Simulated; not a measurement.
# Ionisation potential and electron affinity of GeSO (1T monolayer (Janus)), part 2 of 2

Aim: where the band edges of GeSO (1T monolayer (Janus)) lie below the vacuum, level by level.

Density functionals and G0W0, plane waves, PAW, Coulomb interaction cut off across the vacuum. Known limits of the many-body steps: not at the basis limit; coarse mesh for a sheet; no spin-orbit coupling.

So far. Step 5 (PBE0, 6×6×1 mesh): The gap stands +1.80 eV against LDA. Step 6 (G0W0@LDA, 88 bands, 6×6×1 mesh): The gap on the mesh goes from 0.45 eV to 1.81 eV, a correction of +1.36 eV. The program marks an edge row as in doubt. Between the two edge states, bare exchange in place of the xc potential would open the gap by 6.47 eV, and correlation takes back 5.11 eV.

**7. G0W0@LDA, 225 bands, 6×6×1 mesh**

Level of this step: G0W0 on LDA, plane waves, PAW; PAW set soft_1.

Another rung: the empty bands reach about as high as the screening cutoff, so the two stay in balance.

Input file input.yaml:

```yaml
crystal:
  lattice:
    - [3.1242280959, 0.0, 0.0]
    - [-1.5621140479, 2.7056608982, 0.0]
    - [0.0, 0.0, 27.9]
  atoms:
    - { symbol: Ge, position: [0.0, 0.0, 0.5092491062] }
    - { symbol: O, position: [0.3333333333, 0.6666666667, 0.5417298871] }
    - { symbol: S, position: [0.6666666667, 0.3333333333, 0.4582701129] }
  periodic: [true, true, false]
kpoints:
  mp_grid: { grid: [6, 6, 1] }
hamiltonian:
  xc: lda
  pseudopotentials: { kind: paw, paw: { folder: soft_1 }, xc_functional: pbe }
scf:
  occupations: { method: fixed }
gw:
  n_empty_bands: 212
  ecut_chi: 54.0
  qp_bands: [v2, c2]
  qp_kpoints: band_edges
  screening: { model: contour_deformation }
```

Started as:

```
$ dft run input.yaml --threads 4 --pin off --max-ram 17510MiB --backend cpu --events-out ev --progress --plain --runs-dir out
```

Numbers of over 12 decimals in the logs are rounded to 6 here.

The log of the run:

```text
[...]
Crystal: 3 atoms, lattice volume = 235.842 Å³
Basis set: ecut = 420 eV, 4569 PW (Γ)
Bands: 17, of which v1, the nominal top of the filled ones, is band 13 counted from 1 (12 counted from 0)
Symmetry: 6 space group operations
[...]
k-points: 7 of 36 (time reversal used)
[...]
2    14     -4.5910   -12.2301    -3.2718   -16.9945  0.6126    -3.4791    -3.0984  root ?
[...]
6    12     -8.4780   -23.2534     4.6045   -18.4227  0.5782    -8.7298    -8.7042  root ?
     6    13     -7.8250   -20.2470     2.9103   -17.1304  0.5934    -8.0525    -8.0313  root ?
     6    14     -3.7688   -12.9227    -3.5691   -18.0696  0.6010    -2.5256    -2.1910  root ?
     6    15     -0.6089    -9.0080    -4.0338   -14.4090  0.6431     0.4222     0.7583  root ?
[key lines of the parts left out:]
SCF converged after 10 iterations
Free energy (F): -5639.820503 eV
Fermi energy:    -6.071167 eV
```

Wall time 43 s (4 threads of Arm Neoverse V1, shared host); peak memory 1.5 GiB.

Numbers from this step:

| Property | Result |
| --- | --- |
| bands summed | 225 |
| plane waves in the screening matrix | 195 |
| G0W0 gap on the mesh | 1.870 eV |
| k of the valence top | 0, 0, 0 |
| k of the conduction bottom | 0, 0, 0 |
| starting gap on the mesh | 0.4532 eV |
| least direct G0W0 gap on the computed points | 1.870 eV |

Against the run with 6×6×1 mesh, 75 empty bands, screening to 27 eV, PAW set soft_1 files, the gap moves by +0.06 eV.

**8. G0W0@LDA, 470 bands, 6×6×1 mesh**

Changes to input.yaml since step 7:

```diff
@@ -17,5 +17,6 @@
   occupations: { method: fixed }
+  convergence: { dr2_threshold: 1.0e-10 }
 gw:
-  n_empty_bands: 212
-  ecut_chi: 54.0
+  n_empty_bands: 457
+  ecut_chi: 90.0
   qp_bands: [v2, c2]
```

The log of the run:

```text
[...]
Crystal: 3 atoms, lattice volume = 235.842 Å³
Basis set: ecut = 420 eV, 4569 PW (Γ)
Bands: 17, of which v1, the nominal top of the filled ones, is band 13 counted from 1 (12 counted from 0)
Symmetry: 6 space group operations
[...]
k-points: 7 of 36 (time reversal used)
[...]
2    12     -8.1123   -22.3997     3.9683   -18.1115  0.5803    -8.5034    -8.4322  root ?
[...]
6    12     -8.4780   -23.2534     4.5229   -18.4228  0.5735    -8.8486    -8.7857  root ?
     6    13     -7.8250   -20.2471     2.7888   -17.1305  0.5904    -8.2331    -8.1529  root ?
     6    14     -3.7688   -12.9227    -3.7629   -18.0696  0.5991    -2.7301    -2.3849  root ?
     6    15     -0.6089    -9.0081    -4.1828   -14.4090  0.6384     0.2575     0.6093  root ?
[key lines of the parts left out:]
SCF converged after 12 iterations
Free energy (F): -5639.820503 eV
Fermi energy:    -6.071239 eV
```

Run time: 3.6 min. Hardware: 4 threads; peak memory 3.7 GiB; 14 min of CPU time.

Numbers from this step:

* bands summed: 470
* plane waves in the screening matrix: 493
* G0W0 gap on the mesh: 1.917 eV
* k of the valence top: 0, 0, 0
* k of the conduction bottom: 0, 0, 0
* starting gap on the mesh: 0.4532 eV
* least direct G0W0 gap on the computed points: 1.917 eV

Against the run with 6×6×1 mesh, 212 empty bands, screening to 54 eV, PAW set soft_1 files, the gap moves by +0.05 eV.

**9. G0W0@LDA, 853 bands, 6×6×1 mesh**

Changes to input.yaml since step 8:

```diff
@@ -17,6 +17,5 @@
   occupations: { method: fixed }
-  convergence: { dr2_threshold: 1.0e-10 }
 gw:
-  n_empty_bands: 457
-  ecut_chi: 90.0
+  n_empty_bands: 840
+  ecut_chi: 135.0
   qp_bands: [v2, c2]
```

The log of the run:

```text
[...]
Crystal: 3 atoms, lattice volume = 235.842 Å³
Basis set: ecut = 420 eV, 4569 PW (Γ)
Bands: 17, of which v1, the nominal top of the filled ones, is band 13 counted from 1 (12 counted from 0)
Symmetry: 6 space group operations
[...]
k-points: 7 of 36 (time reversal used)
[...]
1    15     -1.6118    -8.9235    -4.2226   -14.2202  0.6282    -0.9290    -0.5378  root ?
[...]
6    12     -8.4780   -23.2534     4.4585   -18.4227  0.5738    -8.9735    -8.8502  root ?
     6    13     -7.8250   -20.2470     2.7272   -17.1304  0.5890    -8.3718    -8.2144  root ?
     6    14     -3.7688   -12.9227    -3.9223   -18.0696  0.5979    -2.8953    -2.5442  root ?
     6    15     -0.6089    -9.0080    -4.2854   -14.4090  0.6369     0.1445     0.5067  root ?
[key lines of the parts left out:]
SCF converged after 10 iterations
Free energy (F): -5639.820503 eV
Fermi energy:    -6.071167 eV
```

Run time: 15 min. Hardware: 4 threads; peak memory 8.3 GiB; 60 min of CPU time.

This step gave:

```yaml
bands_summed: 853
plane_waves_in_the_screening_matrix: 779
g0w0_gap_on_the_mesh: 1.882 eV
k_of_the_valence_top: 0, 0, 0
k_of_the_conduction_bottom: 0, 0, 0
starting_gap_on_the_mesh: 0.4532 eV
least_direct_g0w0_gap_on_the_computed_points: 1.882 eV
```

Against the run with 6×6×1 mesh, 457 empty bands, screening to 90 eV, PAW set soft_1 files, the gap moves by −0.03 eV.

**10. Edges on one scale**

Energies in eV below the vacuum level of the top face. Times are wall times on 4 threads of Arm Neoverse V1, shared host, good to a factor of about two.

```tsv
level	mesh	ionisation potential	electron affinity	difference	time
LDA	9×9×1	6.49	6.02	0.46	4 s
r2SCAN	9×9×1	6.41	5.44	0.97	6.5 s
HSE06	6×6×1	6.78	5.23	1.55	40 s
PBE0	6×6×1	7.16	4.90	2.26	38 s
G0W0@LDA, 88 bands	6×6×1	6.31	4.50	1.81	12 s
G0W0@LDA, 225 bands	6×6×1	6.58	4.71	1.87	43 s
G0W0@LDA, 470 bands	6×6×1	6.76	4.84	1.92	3.6 min
G0W0@LDA, 853 bands	6×6×1	6.84	4.96	1.88	15 min
```

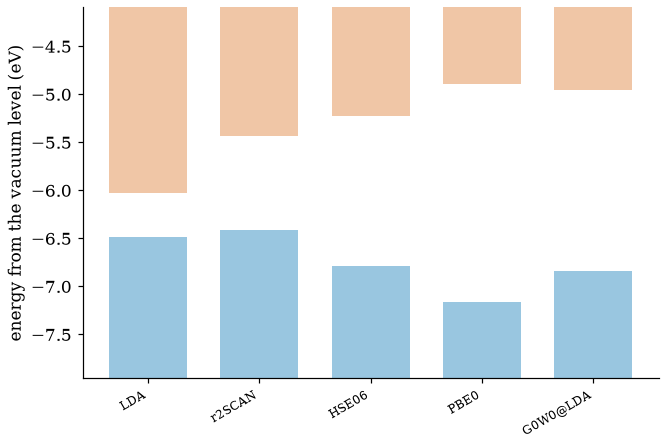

Valence (lower) and conduction (upper) bands against the vacuum level.

**11. Summary of results**

```json
{
 "LDA": "IP 6.49 eV, EA 6.02 eV",
 "r2SCAN": "IP 6.41 eV, EA 5.44 eV",
 "HSE06": "IP 6.78 eV, EA 5.23 eV",
 "PBE0": "IP 7.16 eV, EA 4.90 eV",
 "G0W0@LDA, 853 bands (short of the band limit)": "IP 6.84 eV, EA 4.96 eV",
 "estimated G0W0 limit": "IP 6.93 eV, EA 5.09 eV",
 "known limits": "not at the basis limit; coarse mesh for a sheet; no spin-orbit coupling"
}
```

From 88 to 853 bands the ionisation potential grows by +0.53 eV while the gap changes by +0.07 eV. A line in one over the bands estimates limits of 6.93 eV and 5.09 eV; the pair below gives 6.93 eV for the first. The sheet has a dipole: the vacuum levels of its two faces differ (by 0.80 eV in one of the runs), so the bottom face's values shift. Absolute G0W0 levels, the valence edge above all, usually converge more slowly with bands than the gap, and all values hold for this one mesh. The mesh in the plane is coarse for a sheet; gap and any exciton binding can still move on denser ones. The many-body steps are scalar-relativistic: spin-orbit coupling is not in them. The program marks a band-edge row as in doubt, so the gap is less sure than its digits.

[Paths, hosts, dates, memory and timing lines, banners, echoed tables and standing remarks are left out of the program output.]

[Logs are printed without paths, hosts, clocks, repeated set-up lines and the standing remarks that a program may print on its own settings, such as how far it seeks lower states.]

[Runs of the session that timed out or met a known fault of the program may be left out.]

[Cells called generated may have been cut or substituted from an entry of the Crystallography Open Database or the Materials Project.]

[Hosts, paths, dates, database ids (printed as entryN), source tags and the programs' standing remarks are cut or masked in the printed files.]
